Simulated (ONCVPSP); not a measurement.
# Pseudopotential generation for P: ONCV, PBE

Do these settings give a usable potential? It is generated, then checked for transferability, scattering, ghosts and hardness.

The numbers are computed with ONCVPSP 4.0.1.1 (patched build) (PBE, scalar-relativistic, spin-unpolarised reference atom).

### 1 Settings

Typed settings, in words:

| Quantity | Value |
| --- | --- |
| element | phosphorus (P, Z = 15) |
| type | optimised norm-conserving Vanderbilt (ONCV) |
| frozen core | [Ne] |
| valence charge | 5 |
| reference configuration | 3s2 3p3 |
| partial waves | 3s: rc 1.60 bohr, ncon 3, nbas 7, qcut 3.7 1/bohr, 2 projectors, debl 1.1 Ha; 3p: rc 1.25 bohr, ncon 4, nbas 7, qcut 7.6 1/bohr, 2 projectors, debl 3.3 Ha; d scattering state at 0.1 Ha: rc 1.70 bohr, ncon 4, nbas 7, qcut 5.4 1/bohr, 2 projectors, debl 3.1 Ha |
| local potential | polynomial inside 0.85 bohr (lpopt 1, dvloc0 1 Ha) |
| core correction | Teter function, fcfact 5.75, rcfact 1.45 |

The nodes and maxima of the atom's own shells, from an earlier all-electron run, set the scale for the radii.

All-electron outer shells of the reference configuration (PBE, scalar-relativistic, ld1.x):

```tsv
shell	level (eV)	outermost node (bohr)	outermost maximum (bohr)
2s	-173.99	0.14	0.42
2p	-124.49	–	0.36
3s	-13.97	0.65	1.58
3p	-5.51	0.64	1.83
```

### 2 Generation

The input, P.dat:

```
# ATOM AND REFERENCE CONFIGURATION
# atsym  z   nc   nv     iexc    psfile
  P 15.00    3    2        4      upf
#
#   n    l    f
    1    0    2.00
    2    0    2.00
    2    1    6.00
    3    0    2.00
    3    1    3.00
#
# PSEUDOPOTENTIAL AND OPTIMIZATION
# lmax
    2
#
#   l,   rc,      ep,       ncon, nbas, qcut
    0    1.60    0.00    3    7    3.70
    1    1.25    0.00    4    7    7.60
    2    1.70    0.10    4    7    5.40
#
# LOCAL POTENTIAL
# lloc, lpopt,  rc(5),   dvloc0
    4    1    0.85    1.00
#
# VANDERBILT-KLEINMAN-BYLANDER PROJECTORs
# l, nproj, debl
    0    2    1.10
    1    2    3.30
    2    2    3.10
#
# MODEL CORE CHARGE
# icmod, fcfact, rcfact
    3    5.75    1.45
#
# LOG DERIVATIVE ANALYSIS
# epsh1, epsh2, depsh
   -2.00    5.00    0.02
#
# OUTPUT GRID
# rlmax, drl
    6.00    0.01
#
# TEST CONFIGURATIONS
# ncnf
    4
# nvcnf
#   n    l    f
    2
    3    0    2.00
    3    1    2.00
#
    2
    3    0    2.00
    3    1    1.00
#
    2
    3    0    2.00
    3    1    0.00
#
    2
    3    0    2.00
    3    1    2.50
#
```

On the command line:

```sh
$ oncvpsp.x < P.dat > P.out
```

Output in P.out (without the consistency checks and plot data):

```text
ONCVPSP  (Optimized Norm-Conservinng Vanderbilt PSeudopotential)
scalar-relativistic version 4.0.1.1, modified

#   n    l    f        energy (Ha)
    1    0    2.00    -7.6591891E+01
    2    0    2.00    -6.3940627E+00
    2    1    6.00    -4.5750485E+00
    3    0    2.00    -5.1336413E-01
    3    1    3.00    -2.0237180E-01

Reference configufation results
  iterations    26
  all-electron total energy (Ha)   -3.41902143D+02

Begin loop to  construct optimized pseudo wave functions
and semi-local pseudopoentials for all angular momenta

   Wellstate for l =  0  n =  4
     eigenvalue =   0.5866
     asymptotic potential =   1.0866
     half-point radius =  3.7511

Calculating optimized projector #   1

 for l=   0

    Fraction of norm inside rc  0.380872
    Optimizing pswf for qcut=   3.69 a_B^-1,  ecut=   6.80 Ha
    Residual kinetic energy error=  4.16D-03 Ha

    Energy error per electron        Cutoff
         Ha          eV             Ha
         0.01000     0.27211        5.48
         0.00100     0.02721       17.80
         0.00010     0.00272       54.22
         0.00001     0.00027      104.34

Calculating optimized projector #   2

 for l=   0

    Fraction of norm inside rc  0.156322
    Optimizing pswf for qcut=   3.69 a_B^-1,  ecut=   6.80 Ha
    Residual kinetic energy error=  5.10D-03 Ha

    Energy error per electron        Cutoff
         Ha          eV             Ha
         0.01000     0.27211        5.90
         0.00100     0.02721       13.46
         0.00010     0.00272       50.47
         0.00001     0.00027      104.09

   Wellstate for l =  1  n =  5
     eigenvalue =   3.0976
     asymptotic potential =   3.5976
     half-point radius =  3.1305

Calculating optimized projector #   1

 for l=   1

    Fraction of norm inside rc  0.101087
    Optimizing pswf for qcut=   7.59 a_B^-1,  ecut=  28.80 Ha
    Residual kinetic energy error=  8.53D-04 Ha

    Energy error per electron        Cutoff
         Ha          eV             Ha
         0.01000     0.27211       11.16
         0.00100     0.02721       27.88
         0.00010     0.00272       85.47
         0.00001     0.00027      104.63

Calculating optimized projector #   2

 for l=   1

    Fraction of norm inside rc  0.095825
    Optimizing pswf for qcut=   7.59 a_B^-1,  ecut=  28.80 Ha
    Residual kinetic energy error=  2.80D-02 Ha

    Energy error per electron        Cutoff
         Ha          eV             Ha
         0.01000     0.27211       37.93
         0.00100     0.02721      117.70
         0.00010     0.00272      136.92
         0.00001     0.00027      188.11

   Wellstate for l =  2  n =  3
     eigenvalue =   0.1000
     asymptotic potential =   0.6000
     half-point radius = 12.4380

   Wellstate for l =  2  n =  5
     eigenvalue =   3.2000
     asymptotic potential =   3.7000
     half-point radius =  3.2983

Calculating optimized projector #   1

 for l=   2

    Fraction of norm inside rc  0.033268
    Optimizing pswf for qcut=   5.39 a_B^-1,  ecut=  14.52 Ha
    Residual kinetic energy error=  1.65D-04 Ha

    Energy error per electron        Cutoff
         Ha          eV             Ha
         0.01000     0.27211        4.67
         0.00100     0.02721       10.33
         0.00010     0.00272       16.37
         0.00001     0.00027       51.76

Calculating optimized projector #   2

 for l=   2

    Fraction of norm inside rc  0.156911
    Optimizing pswf for qcut=   5.39 a_B^-1,  ecut=  14.52 Ha
    Residual kinetic energy error=  4.46D-02 Ha

    Energy error per electron        Cutoff
         Ha          eV             Ha
         0.01000     0.27211       18.78
         0.00100     0.02721       56.02
         0.00010     0.00272       74.25
         0.00001     0.00027       83.28

Construct Vanderbilt / Kleinmman-Bylander projectors

B matrix Hermiticity error, ll=   0
   1   2    5.5371E-05

  Orthonormal projector coefficients  7.8160E+00  1.4186E+00

B matrix Hermiticity error, ll=   1
   1   2   -1.2591E-04

  Orthonormal projector coefficients -1.8067E+01  2.8385E+00

B matrix Hermiticity error, ll=   2
   1   2   -2.8181E-05

  Orthonormal projector coefficients -4.1287E+00 -3.7045E+00

Model core correction analysis
  based on d2Exc/dn_idn_j

d2excae - all-electron derivatives

   -3.600912D-02   -2.855045D-02
   -2.855124D-02   -2.687748D-02

d2excps - pseudofunction derivatives with no core correction

   -3.834016D-02   -2.983914D-02
   -2.984135D-02   -2.757794D-02

rms 2nd derivative error    1.520651E-03

rmatch, rhocmatch    1.0534    1.1014

Teter function model core charge with specified parameters

d2excps - pseudofunction derivatives with core correction

   -3.338255D-02   -2.731191D-02
   -2.731294D-02   -2.631320D-02

rms 2nd derivative error    1.603483E-03

Pseudoatom total energy   -6.465649

Diagnostic tests using Vanderbilt-Kleinman-Bylander pseudopotentials
  1 or more projectors used as specified by nproj input data

   l    rcore       rmatch      e in        delta e   norm test  slope test

   0   1.6011794   1.6497947  -0.5133641   0.0000758   1.0000590   1.0015579
   0   1.6011794   1.6497947   0.5866359   0.0001951   1.0001478   1.0001478

   1   1.2529184   1.2909597  -0.2023718   0.0000073   1.0000560   1.0000479
run_diag: lschvkbbe ERROR   2   2   1  60  3.09762820E+00  2.73786538E+00
   1   1.2529184   1.2909597   3.0976282  -0.3597628   0.2771434   0.3696236

   2   1.7100854   1.7620073   0.1000000   0.0000060   1.0000275   1.0000275
   2   1.7100854   1.7620073   3.2000000   0.0000213   1.0001803   1.0001803

 Testing for bound ghosts
   n   l    E NL Schr. Eq   E Basis Diag.   E Cutoff

   1   0       -0.513288       -0.507626     72.81

       1                       -2.434216    139.71  WARNING - GHOST(-)
   2   1       -0.202364       -0.110673    139.71

 Testing for highly-localized positive-energy ghosts
       l    <radius>/rc     E Basis Diag.   E Cutoff

       0        0.732237        4.158829     72.81  WARNING - GHOST(+)

Test configuration 0

   n   l     f        eae           eps        diff
   1   0  2.0000  -76.59189075
   2   0  2.0000   -6.39406272
   2   1  6.0000   -4.57504848
   3   0  2.0000   -0.51336413   -0.51328830    7.58D-05
   3   1  3.0000   -0.20237180   -0.20236448    7.32D-06

    Total energies and differences
      AE_ref= -3.41902143D+02  AE_tst= -3.41902143D+02  dif=  0.00D+00
      PS_ref= -6.46564916D+00  PS_tst= -6.46564916D+00  dif=  1.33D-14
      PSP excitation error= -1.33D-14

Test configuration 1

   n   l     f        eae           eps        diff
   1   0  2.0000  -76.99054902
   2   0  2.0000   -6.78485345
   2   1  6.0000   -4.96658816
   3   0  2.0000   -0.85579034   -0.85570550    8.48D-05
   3   1  2.0000   -0.52239719   -0.52221689    1.80D-04

    Total energies and differences
      AE_ref= -3.41902143D+02  AE_tst= -3.41544589D+02  dif=  3.58D-01
      PS_ref= -6.46564916D+00  PS_tst= -6.10815030D+00  dif=  3.57D-01
      PSP excitation error=  5.48D-05

Test configuration 2

   n   l     f        eae           eps        diff
   1   0  2.0000  -77.48150135
   2   0  2.0000   -7.25895834
   2   1  6.0000   -5.44219278
   3   0  2.0000   -1.24787342   -1.24787765   -4.23D-06
   3   1  1.0000   -0.89209700   -0.89155164    5.45D-04

    Total energies and differences
      AE_ref= -3.41902143D+02  AE_tst= -3.40840950D+02  dif=  1.06D+00
      PS_ref= -6.46564916D+00  PS_tst= -5.40482532D+00  dif=  1.06D+00
      PSP excitation error=  3.69D-04

Test configuration 3

   n   l     f        eae           eps        diff
   1   0  2.0000  -78.05541584
   2   0  2.0000   -7.80532563
   2   1  6.0000   -5.99094681
   3   0  2.0000   -1.67625132   -1.67694621   -6.95D-04

    Total energies and differences
      AE_ref= -3.41902143D+02  AE_tst= -3.39748055D+02  dif=  2.15D+00
      PS_ref= -6.46564916D+00  PS_tst= -4.31255042D+00  dif=  2.15D+00
      PSP excitation error=  9.89D-04

Test configuration 4

   n   l     f        eae           eps        diff
   1   0  2.0000  -76.77876559
   2   0  2.0000   -6.57800579
   2   1  6.0000   -4.75928111
   3   0  2.0000   -0.67726367   -0.67718198    8.17D-05
   3   1  2.5000   -0.35518017   -0.35511337    6.68D-05

    Total energies and differences
      AE_ref= -3.41902143D+02  AE_tst= -3.41763421D+02  dif=  1.39D-01
      PS_ref= -6.46564916D+00  PS_tst= -6.32693539D+00  dif=  1.39D-01
      PSP excitation error=  7.95D-06
```

Run time: 4.2 s. Hardware: 1 thread of Neoverse-N1, shared host.

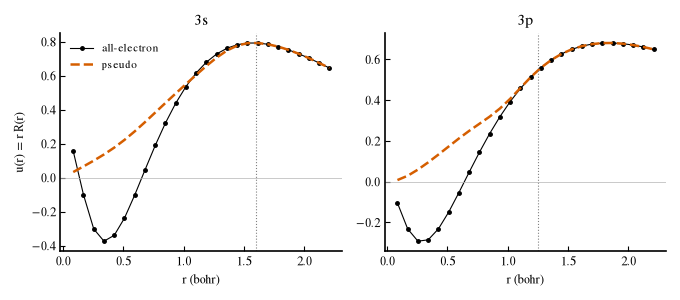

Bound waves of the atom and their pseudo partners (3s, 3p), with the matching radii dotted. The curves join 26 sampled radii.

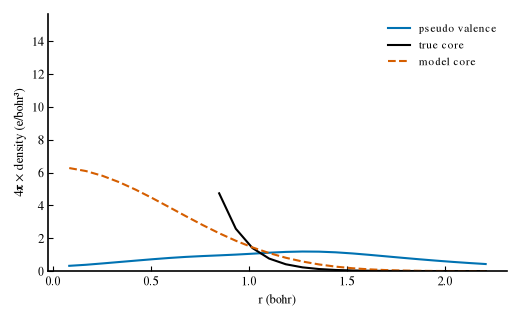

Valence density, true core and model core. The true core is left out near the nucleus, where the program caps it.

### 3 The configuration tests of the same run

Excitation and ionisation energies from 3s2 3p3, with the error of the potential.

```tsv
valence configuration	charge	ΔE all-electron (eV)	error AE − PS (meV)
3s2 3p2	+1	9.730	+1.5
3s2 3p1	+2	28.877	+10
3s2 3p0	+3	58.616	+27
3s2 3p2.5	+0.5	3.775	+0.2
```

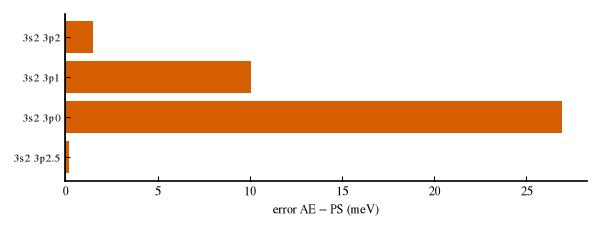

Error of the potential in each test configuration.

### 4 Scattering by logarithmic derivatives

Taken from the files of the generation run. The phase is arctan(r·R′/R) of the radial function R, unwrapped, with energies in Ha. A pole is an energy at which the radial function vanishes at the test radius. The pseudo phase is shifted by a multiple of π to meet the all-electron one at the reference energy. Levels narrower than the energy grid can be missing from the poles. The last column is the largest difference on the grid between −0.5 and +0.5 Ha.

| channel | radius (bohr) | reference (Ha) | poles AE | poles PS | window around the reference with phases within 0.05 rad (Ha) | largest difference near zero (rad) |
| --- | --- | --- | --- | --- | --- | --- |
| s | 1.62 | -0.51 | 2.06 | 2.04, 4.18 | below 3.3 | 0.000 |
| p | 1.27 | -0.20 | none | none | above -1.7 | 0.002 |
| d | 1.73 | 0.10 | 2.25 | 2.25 | the whole range | 0.000 |

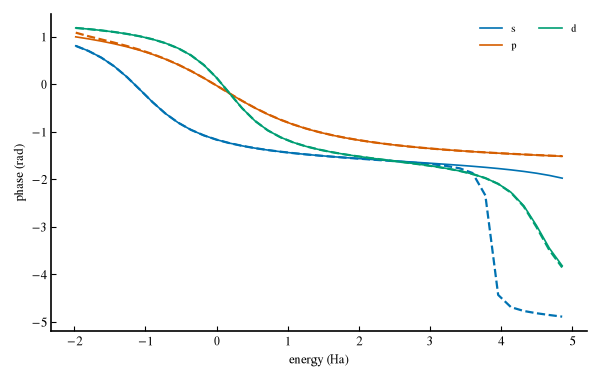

Phases by channel: all-electron solid, pseudo dashed.

### 5 Convergence and ghost test

From the same output: the cutoffs (Ha) at which the residual kinetic energy of the hardest occupied pseudo-wave falls to 1 and 0.1 mHa per electron are 28 Ha and 85 Ha.

The program's own ghost test: GHOST(-) flagged for p at -66.2 eV; GHOST(+) flagged for s at 113.2 eV.

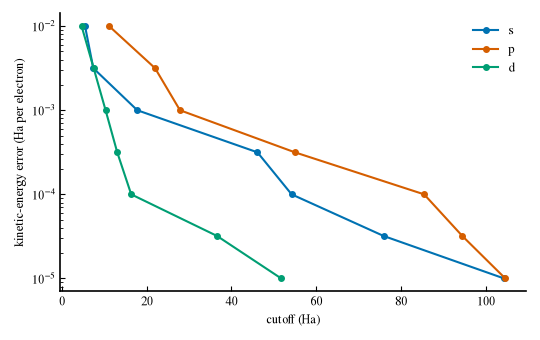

Convergence profile of the first projector's wave in each channel.

### 6 Summary of results

| quantity | value |
| --- | --- |
| cutoffs for 1 and 0.1 mHa per electron, occupied waves | 28 Ha and 85 Ha |
| bound ghosts | p at -66.24 eV |
| GHOST(+) flags | s at 113 eV |
| largest test error (AE − PS) | +27 meV, for 3s2 3p0 |
| largest phase difference near zero energy, channels read | 0.002 rad |
| rms error of d²Exc/dn², without and with the model core | 1.52 and 1.60 mHa |

In words: It has a bound ghost (p), a state that the atom doesn't have, and that rules the file out. By total energies transferability is fair: the largest error is 27 meV on 58.6 eV, for 3s2 3p0. That test lies far up in energy; among those under 40 eV, nearer to bonding, the largest error is 10 meV. It counts as of middling hardness, with 28 Ha needed at the looser tolerance. The tighter tolerance needs 85 Ha, and converged work needs a cutoff nearer that. At the looser tolerance the 3p wave is the slowest; 3s needs 18 Ha. Near zero energy the phases of the channels with partial waves agree within 0.002 rad. The program also flags highly localised states, GHOST(+) (s). All of this concerns the isolated atom, not yet a solid.
